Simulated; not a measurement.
A series of calculations on SiN$_{2}$H$_{10}$O$_{2}$

### Relaxation

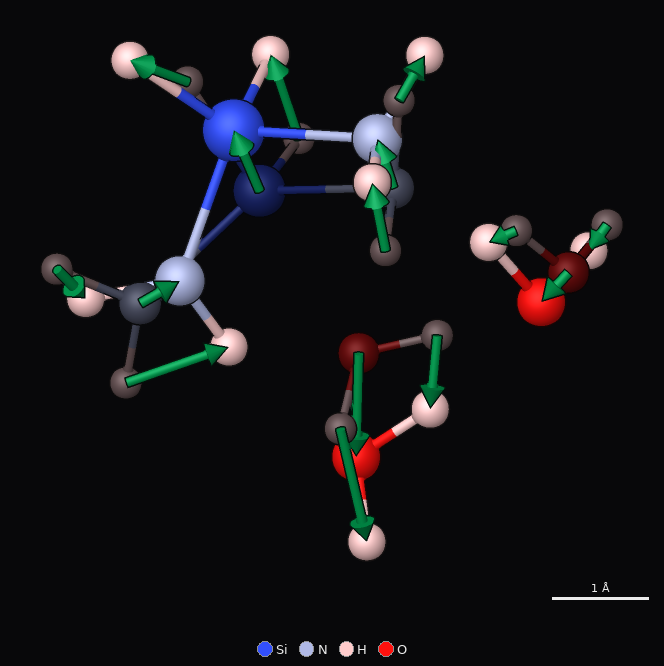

This is a relaxation of SiN₂H₁₀O₂ (started from a transition state, displaced along its imaginary mode). The starting structure is drawn faded, the final one solid; green arrows show the displacements, at their true length. The two geometries are superimposed by the best rigid fit.

The picture is a ball-and-stick view, seen at a tilt.

All numbers below come from an electronic-structure code, RKS PBE0-D4/def2-TZVP. Set-up: force threshold 0.005 eV/Å; at most 200 steps.

**What happened in the run?**

After 27 accepted moves (28 points after the start) the energy has fallen by 47.7 kcal/mol. Largest force component: 12 eV/Å at the start, 0.0044 eV/Å at the end. The line search rejected the trial step at point 15 of the run, counted from 0. The largest move after the best rigid fit is that of an H atom, 1.36 Å. By element the largest moves are H 1.36 Å, O 1.17 Å, Si 0.79 Å, N 0.56 Å. Some distances before and after: O–Si 2.174 → 4.020 Å, H–O 0.839 → 0.985 Å, N–Si 1.735 → 1.694 Å, N–Si 1.786 → 1.751 Å. Among the angles between lasting bonds that change: N–Si–H 98.2° → 114.4°, N–Si–N 120.3° → 108.0°, H–Si–N 96.4° → 106.3°. The run took 2.1 min on 8 threads of Intel Xeon @ 2.50GHz, with other jobs on the host.

### Relaxation

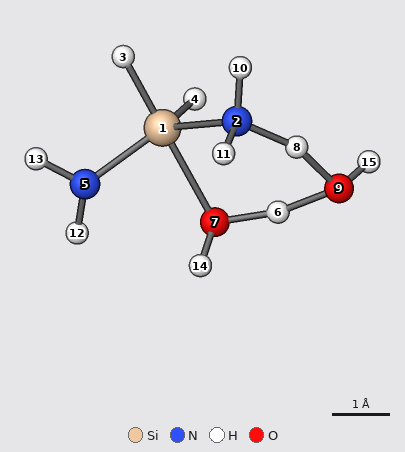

This is the input geometry for a relaxation of SiN₂H₁₀O₂. A ball-and-stick model, seen at a tilt.

Method: RKS BHLYP-D4/def2-SVPD.

Input
```yaml
crystal:
  periodic: [false, false, false]
  atoms:
    - {symbol: Si, position_ang: [-0.734331, 0.194577, -0.636073]}
    - {symbol: N, position_ang: [0.333260, -1.281950, -0.267897]}
    - {symbol: H, position_ang: [-1.409788, -0.488155, -1.821174]}
    - {symbol: H, position_ang: [-1.869666, 0.180009, 0.327017]}
    - {symbol: N, position_ang: [-0.132260, 1.506583, -1.571683]}
    - {symbol: H, position_ang: [0.447036, 0.199548, 1.643633]}
    - {symbol: O, position_ang: [0.235490, 1.039048, 0.882617]}
    - {symbol: H, position_ang: [0.501477, -1.322059, 0.981684]}
    - {symbol: O, position_ang: [0.701643, -0.935336, 2.139037]}
    - {symbol: H, position_ang: [-0.080475, -2.112774, -0.676109]}
    - {symbol: H, position_ang: [1.247791, -1.175654, -0.698323]}
    - {symbol: H, position_ang: [0.104589, 2.401308, -1.177149]}
    - {symbol: H, position_ang: [-0.448049, 1.582966, -2.523901]}
    - {symbol: H, position_ang: [1.079346, 1.432077, 0.642965]}
    - {symbol: H, position_ang: [0.023937, -1.220189, 2.755356]}
basis:
  gaussian: {orbitals: def2-SVPD}
hamiltonian: {xc: {name: BHLYP}, dispersion: d4}
relax: {f_tol: 0.03, max_steps: 60, escape_saddle: false}
```

Command:
```bash
dft run in.yaml --threads 8 --pin off --events-out ev --progress --plain --max-ram 19148MiB
```

Predict the outcome.

Answer. The largest move after the best rigid fit is that of H14, 1.50 Å. Largest moves by element: H 1.50 Å, O 1.27 Å, Si 0.91 Å, N 0.62 Å. Some distances before and after: Si1–O7 1.990 → 4.071 Å, N2–H8 1.261 → 1.892 Å, H6–O9 1.264 → 1.802 Å, H8–O9 1.237 → 0.973 Å. Bonds break, among them: H6–O9 (1.26 → 1.80 Å), N2–H8 (1.26 → 1.89 Å), Si1–O7 (1.99 → 4.07 Å). Among the angles between lasting bonds that change: N2–Si1–H3 93.0° → 113.9°, N2–Si1–N5 120.8° → 108.5°, H3–Si1–N5 94.2° → 106.4°. After 25 accepted moves (26 points after the start) the energy has fallen by 103.2 kJ/mol. Largest force component: 0.58 eV/Å at the start, 0.024 eV/Å at the end. The line search rejected the trial step at point 18 of the run, counted from 0. The forces were under the threshold at step 24 (counted from 0), but the run went on from there.

The structure at the end:

```xyz
15

Si   -1.0920   -0.3439   -1.2781
N    -0.0271   -1.5977   -0.6595
H    -1.5221   -0.5597   -2.6815
H    -2.2812   -0.4592   -0.3981
N    -0.2507    1.1372   -1.2565
H     0.8773    1.1035    1.7292
O     0.8388    2.0183    1.4180
H     0.5117   -1.0619    1.0733
O     0.7946   -0.6863    1.9252
H    -0.4369   -2.5076   -0.5171
H     0.8562   -1.7058   -1.1337
H     0.1212    1.5624   -0.4181
H    -0.3331    1.7831   -2.0180
H     1.6850    2.4072    1.6144
H     0.2585   -1.0896    2.6005
```

The end point in the same view:

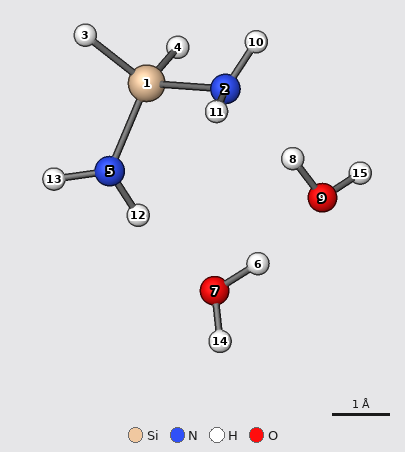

### Reaction

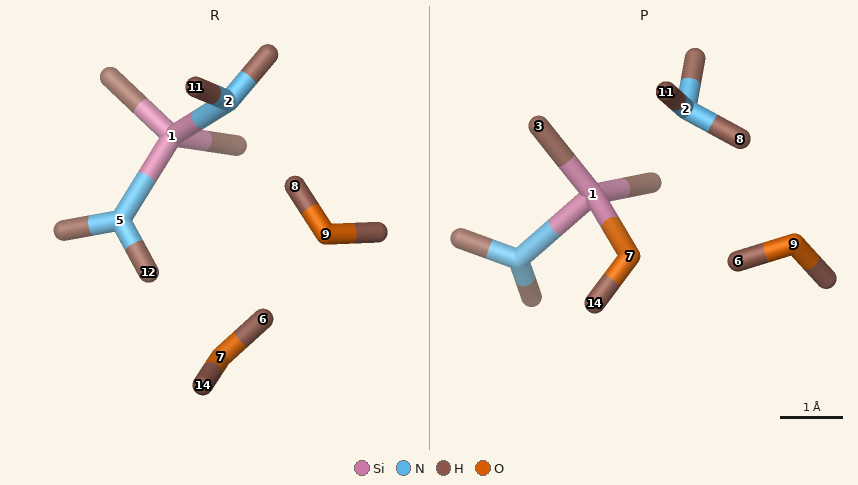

Reactant (R) and product (P) of one elementary step of SiN2H10O2. A stick model, seen at a tilt.

Stationary points at PBE0-D4/def2-TZVP, single-point energies with CCSD(T)/CBS, B2PLYP, r2SCAN0-D4, B97M-V, wB97X-V, r2SCAN-D4 (def2-TZVPP where no basis is named). The energies are electronic, without zero-point or thermal terms, and both ends are the minima reached downhill from the saddle, with any fragments still in contact. CCSD(T)/CBS stands for a frozen-core estimate: MP2 correlation extrapolated from def2-TZVPP and def2-QZVPP, CCSD(T) minus MP2 from the smaller set.

### What is the transition state like, and how high is the barrier?

Counted by bonded pieces, R holds H₂O + H₂O + SiH₆N₂ and P holds H₂O + NH₃ + SiH₅NO. From R over the saddle to P, bonds form: O–Si (4.02 → 1.99 → 1.69 Å), H–N (1.86 → 1.26 → 1.02 Å), H–O (1.78 → 1.26 → 0.98 Å). Bonds break: N–Si (1.75 → 1.86 → 2.29 Å), H–O (0.98 → 1.15 → 1.81 Å), H–O (0.99 → 1.24 → 2.03 Å). The saddle has one imaginary mode, 1136i cm⁻¹. With CCSD(T)/CBS the barrier is 0.93 eV from R and 1.13 eV from P, and P lies 0.19 eV below R.

| level | barrier from R (eV) | barrier from P (eV) | P less R (eV) |
| --- | --- | --- | --- |
| CCSD(T)/CBS | 0.93 | 1.13 | −0.19 |
| B2PLYP | 0.95 | 1.09 | −0.14 |
| r2SCAN0-D4 | 0.77 | 0.97 | −0.21 |
| B97M-V | 0.90 | 1.13 | −0.23 |
| wB97X-V | 0.87 | 1.06 | −0.20 |
| r2SCAN-D4 | 0.66 | 0.86 | −0.21 |

Against CCSD(T)/CBS, B2PLYP comes closest on the barrier from R (+0.02 eV) and r2SCAN-D4 misses most (−0.27 eV).

The saddle point in the same view, with dashed sticks for the bonds that form or break:

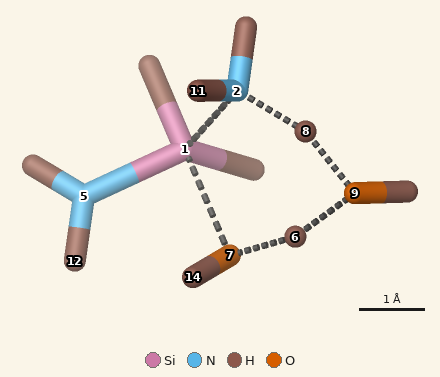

### Reaction

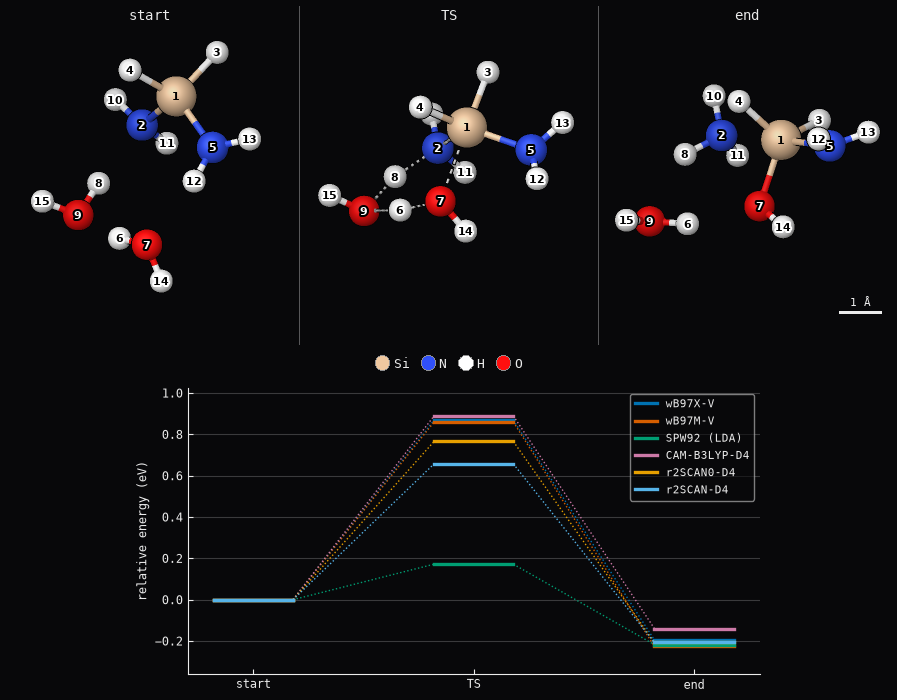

A reaction step of SiN$_{2}$H$_{10}$O$_{2}$, with its energy diagram. Style: ball-and-stick. Shown from a free direction. Dashed sticks mark bonds that form or break.

Stationary points at PBE0-D4/def2-TZVP, single-point energies with wB97X-V, wB97M-V, SPW92 (LDA), CAM-B3LYP-D4, r2SCAN0-D4, r2SCAN-D4 (def2-TZVPP where no basis is named). The energies are electronic, without zero-point or thermal terms, and both ends are the minima reached downhill from the saddle, with any fragments still in contact.

> What happens, and what does it cost?

Counted by bonded pieces, the start holds H₂O + H₂O + SiH₆N₂ and the end holds H₂O + NH₃ + SiH₅NO. From the start over the saddle to the end, bonds form: Si1–O7 (4.02 → 1.99 → 1.69 Å), N2–H8 (1.86 → 1.26 → 1.02 Å), H6–O9 (1.78 → 1.26 → 0.98 Å). Bonds break: Si1–N2 (1.75 → 1.86 → 2.29 Å), H6–O7 (0.98 → 1.15 → 1.81 Å), H8–O9 (0.99 → 1.24 → 2.03 Å). The saddle has one imaginary mode, 1136i cm⁻¹. With wB97X-V the barrier is 0.87 eV from the start and 1.06 eV from the end, and the end lies 0.20 eV below the start.

| level | barrier from the start (eV) | barrier from the end (eV) | the end less the start (eV) |
| --- | --- | --- | --- |
| wB97X-V | 0.87 | 1.06 | −0.20 |
| wB97M-V | 0.86 | 1.09 | −0.23 |
| SPW92 (LDA) | 0.17 | 0.39 | −0.22 |
| CAM-B3LYP-D4 | 0.89 | 1.03 | −0.14 |
| r2SCAN0-D4 | 0.77 | 0.97 | −0.21 |
| r2SCAN-D4 | 0.66 | 0.86 | −0.21 |

### Path

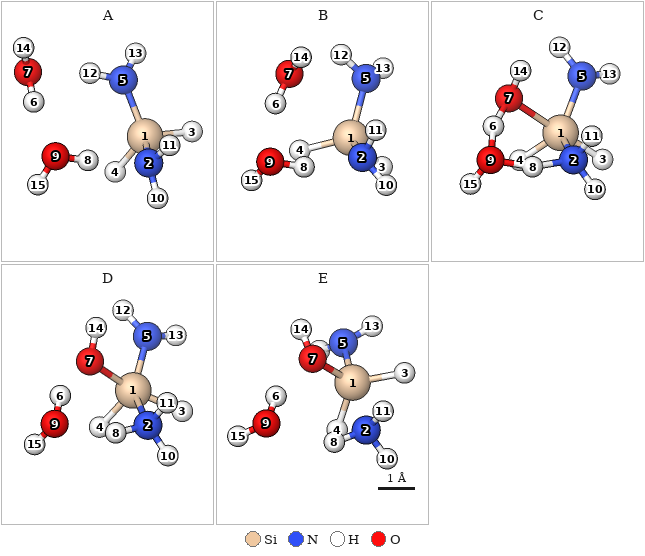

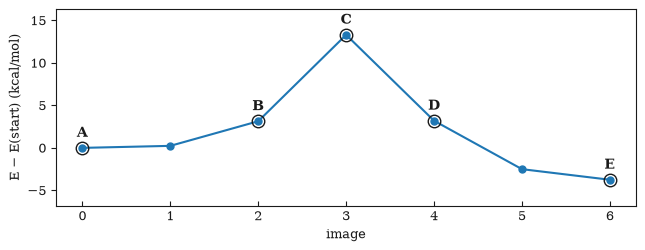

NEB run on SiN$_{2}$H$_{10}$O$_{2}$. Images are numbered from 0 (start) to 6 (end). Frames A to E are images 0, 2, 3, 4, 6. Style: ball-and-stick. Shown at a tilt.

All numbers below come from an electronic-structure code, RKS PBE0-D4/def2-SVP. Set-up: 5 movable images; climbing image.

Question: Describe the mechanism and the energy profile.

Answer: The highest point, image 3, lies 13.3 kcal/mol above the start and 17.1 kcal/mol above the end; the end is at −3.7 kcal/mol relative to the start. Breaking: H6–O7 (0.98 → 1.19 at the top → 1.81 Å), H8–O9 (0.99 → 1.22 at the top → 2.03 Å), Si1–N2 (1.75 → 1.88 at the top → 2.29 Å). Forming: H6–O9 (1.78 → 1.22 at the top → 0.98 Å), N2–H8 (1.86 → 1.28 at the top → 1.02 Å), Si1–O7 (4.02 → 1.98 at the top → 1.69 Å). The band converged in 19 iterations. The largest component of the band force went from 3.8 to 0.041 eV/Å. The climbing image converged on the top of the path. The largest force component is 0.36 eV/Å at the start and 0.53 eV/Å at the end; unless such forces sit on atoms held in place, that end is no minimum, and the barrier measured from it can be far off.

Cost: 4.9 min on 8 threads of Intel Xeon @ 2.50GHz, on a shared host.
